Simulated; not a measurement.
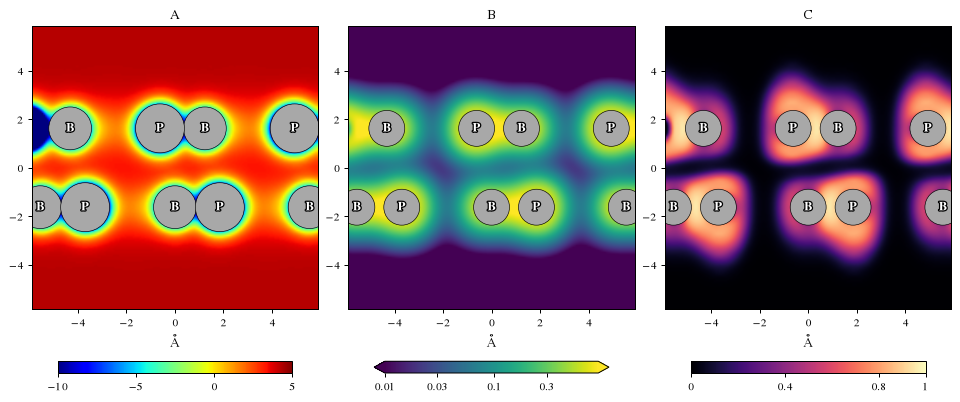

BP (slab): 3 fields on the (110) plane of the calculation cell, a cut from vacuum to vacuum, with unlabelled colour scales. Grey discs cover the atomic cores.

Not relaxed (largest force 0.3 eV/Å).

All numbers below come from DFT PBE+D3(BJ), scalar-relativistic, plane waves, PAW.

Match the panels to the quantities (electron localisation function, electrostatic potential energy of an electron and valence pseudo-density).

Panel A: electrostatic potential energy of an electron (low next to the atoms, rising into the space between them). Panel B: valence pseudo-density. Panel C: electron localisation function.

Cost: the PBE+D3(BJ) single point behind this (4 atoms in its input) took 2 s of wall time on 4 threads of Arm Neoverse V1, with a peak memory of 0.39 GiB. The host was shared, and the program was a development build.
